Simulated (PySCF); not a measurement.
## Two runs on C₃H₇FOSi

System: C₃H₇FOSi.
Method of run 1: GIAO PBE0/6-31G NMR shielding, non-relativistic, gas phase (PySCF 2.14.0).

The geometry comes from this level: PBE0-D3(BJ)/def2-SVP. Text and figures count atoms from 1; the logs count them from 0 in places.

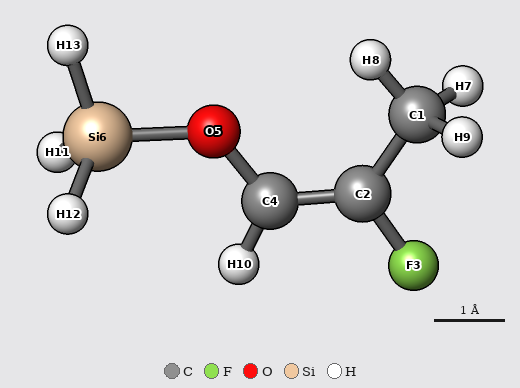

Fig. 1: The structure (ball-and-stick view, seen at a tilt; atoms are numbered from 1 in the order of the input). Bond lengths as drawn: C–C 1.34 to 1.48 Å, C–F 1.34 Å, C–H 1.10 Å, C–O 1.36 Å, H–Si 1.49 Å and O–Si 1.67 Å.

The input, run 1:
```
{"job": {"kind": "nmr", "xc": "PBE0", "basis": "6-31G", "pop": true}, "charge": 0, "multiplicity": 1}
C     -2.138055    -0.514108     0.273689
C     -1.316533     0.372573    -0.579605
F     -2.017256     1.133021    -1.436143
C      0.014890     0.491650    -0.583540
O      0.795113    -0.244070     0.248114
Si     2.453273    -0.083544     0.421832
H     -2.723534    -1.215327    -0.343157
H     -1.492672    -1.086453     0.951241
H     -2.853410     0.076045     0.869256
H      0.494168     1.195582    -1.274414
H      3.143624    -0.367684    -0.872344
H      2.800847     1.301997     0.860410
H      2.843647    -1.076307     1.455344
```

The first line tells a small driver script what to run in PySCF; the rest is the geometry in Å.

Command:
```bash
OMP_NUM_THREADS=1 python <driver script> task.json out
```

Hardware: 1 CPU thread, shared host.

Output (run 1):
```
coarse grid: 11400 points
cycle   1  E = -582.4437189937  dE =  7.582e-01  |g| = 6.944e-01  |ddm| = 3.356e+00
cycle   2  E = -582.2962071706  dE =  1.475e-01  |g| = 1.127e+00  |ddm| = 1.916e+00
cycle   3  E = -582.5355186665  dE = -2.393e-01  |g| = 1.334e-01  |ddm| = 1.242e+00
cycle   4  E = -582.5391830094  dE = -3.664e-03  |g| = 4.748e-02  |ddm| = 1.951e-01
cycle   5  E = -582.5396028028  dE = -4.198e-04  |g| = 1.627e-02  |ddm| = 5.576e-02
cycle   6  E = -582.5396701836  dE = -6.738e-05  |g| = 2.314e-03  |ddm| = 1.719e-02
cycle   7  E = -582.5396715616  dE = -1.378e-06  |g| = 8.759e-04  |ddm| = 3.353e-03
final grid: 105968 points
cycle   8  E = -582.4939451047  dE = -6.765e-06  |g| = 7.451e-03  |ddm| = 1.501e-02
cycle   9  E = -582.4939327623  dE =  1.234e-05  |g| = 1.106e-02  |ddm| = 1.648e-02
cycle  10  E = -582.4939566407  dE = -2.388e-05  |g| = 1.134e-03  |ddm| = 1.030e-02
cycle  11  E = -582.4939569461  dE = -3.053e-07  |g| = 2.358e-04  |ddm| = 1.269e-03
cycle  12  E = -582.4939569575  dE = -1.140e-08  |g| = 6.774e-05  |ddm| = 3.129e-04
cycle  13  E = -582.4939569585  dE = -9.964e-10  |g| = 1.457e-05  |ddm| = 8.172e-05
converged SCF energy = -582.4939569585

GIAO shielding tensors (ppm)
atom      isotropic    diamagn.    paramagn.     s11        s22        s33       span
  0 C      185.424     250.181     -64.757    174.772    182.460    199.040     24.268
  1 C       50.368     248.728    -198.360    -25.638     81.984     94.758    120.396
  2 F      332.840     469.230    -136.391    261.887    343.490    393.142    131.255
  3 C       73.199     253.334    -180.134     -1.528     97.572    123.554    125.082
  4 O      298.178     402.090    -103.912    207.742    323.921    362.872    155.130
  5 Si     440.605     879.569    -438.964    386.615    402.259    532.942    146.327
  6 H       30.803      29.043       1.759     26.870     28.277     37.260     10.390
  7 H       30.073      30.209      -0.135     24.787     31.126     34.307      9.520
  8 H       30.834      29.114       1.720     26.922     28.330     37.251     10.329
  9 H       26.236      29.532      -3.297     23.220     26.038     29.448      6.229
 10 H       27.449      28.234      -0.786     23.579     25.864     32.904      9.325
 11 H       27.479      28.270      -0.791     23.606     25.922     32.910      9.304
 12 H       27.430      28.863      -1.433     23.453     26.045     32.792      9.339
```

The input of run 2 differs as follows (lines with − go, lines with + come):
```diff
-"basis": "6-31G"
+"basis": "STO-3G"
```

How does run 2 compare with run 1?

The total energy of run 2 is 4449.9 kcal/mol higher, which measures the change of settings and not a stability. The HOMO goes from −6.09 to −2.71 eV. The LUMO goes from 0.24 to 4.66 eV. The dipole moment goes from 1.97 to 1.53 D. Of all shieldings, the largest change is that of Si6, by +118.0 ppm. The number of SCF iterations is the same. The basis functions go from 72 to 41.

Output (run 2):
```
coarse grid: 11400 points
cycle   1  E = -575.3367436825  dE =  6.320e-01  |g| = 5.595e-01  |ddm| = 4.484e+00
cycle   2  E = -575.2132372090  dE =  1.235e-01  |g| = 9.179e-01  |ddm| = 1.912e+00
cycle   3  E = -575.4438856622  dE = -2.306e-01  |g| = 1.236e-01  |ddm| = 1.226e+00
cycle   4  E = -575.4489597813  dE = -5.074e-03  |g| = 5.661e-02  |ddm| = 2.898e-01
cycle   5  E = -575.4500243681  dE = -1.065e-03  |g| = 1.353e-02  |ddm| = 9.451e-02
cycle   6  E = -575.4500776412  dE = -5.327e-05  |g| = 3.444e-03  |ddm| = 1.947e-02
cycle   7  E = -575.4500813758  dE = -3.735e-06  |g| = 4.257e-04  |ddm| = 4.908e-03
final grid: 105968 points
cycle   8  E = -575.4025771476  dE = -3.002e-06  |g| = 4.509e-03  |ddm| = 1.321e-02
cycle   9  E = -575.4025720958  dE =  5.052e-06  |g| = 5.978e-03  |ddm| = 1.401e-02
cycle  10  E = -575.4025831998  dE = -1.110e-05  |g| = 9.531e-04  |ddm| = 8.986e-03
cycle  11  E = -575.4025835026  dE = -3.028e-07  |g| = 8.694e-05  |ddm| = 1.426e-03
cycle  12  E = -575.4025835050  dE = -2.362e-09  |g| = 2.618e-05  |ddm| = 1.546e-04
cycle  13  E = -575.4025835052  dE = -2.051e-10  |g| = 6.665e-06  |ddm| = 3.746e-05
converged SCF energy = -575.4025835052

GIAO shielding tensors (ppm)
atom      isotropic    diamagn.    paramagn.     s11        s22        s33       span
  0 C      217.962     245.145     -27.183    207.052    218.863    227.973     20.921
  1 C      121.386     257.380    -135.994     71.542    130.739    161.877     90.334
  2 F      353.297     453.109     -99.813    266.765    304.851    488.273    221.508
  3 C      124.671     257.320    -132.648     64.443    139.575    169.996    105.552
  4 O      376.661     381.188      -4.527    223.726    438.299    467.958    244.232
  5 Si     558.609     867.565    -308.957    513.275    519.048    643.503    130.228
  6 H       31.458      29.229       2.229     26.845     28.050     39.480     12.635
  7 H       30.826      31.516      -0.690     24.417     31.201     36.860     12.443
  8 H       31.466      29.312       2.154     26.832     28.090     39.477     12.645
  9 H       28.299      33.133      -4.834     24.684     29.148     31.065      6.381
 10 H       30.025      30.580      -0.555     26.269     27.692     36.115      9.846
 11 H       30.053      30.731      -0.677     26.268     27.752     36.140      9.872
 12 H       29.764      30.486      -0.722     25.804     27.610     35.880     10.076
```

The two runs side by side:

```tsv
quantity	run 1	run 2
outcome	converged	converged
total energy (hartree)	−582.493957	−575.402584
HOMO (eV)	−6.09	−2.71
LUMO (eV)	0.24	4.66
dipole moment (D)	1.97	1.53
shielding of C1 (ppm)	185.4	218.0
shielding of C2 (ppm)	50.4	121.4
shielding of F3 (ppm)	332.8	353.3
shielding of C4 (ppm)	73.2	124.7
shielding of O5 (ppm)	298.2	376.7
shielding of Si6 (ppm)	440.6	558.6
shielding of H11 (ppm)	27.4	30.0
SCF iterations	13	13
basis functions	72	41
wall time (shared host)	5.9 s	3.1 s
```

Hardware for the timed runs behind this: one thread of Arm Neoverse V2. The machines were shared with other jobs.
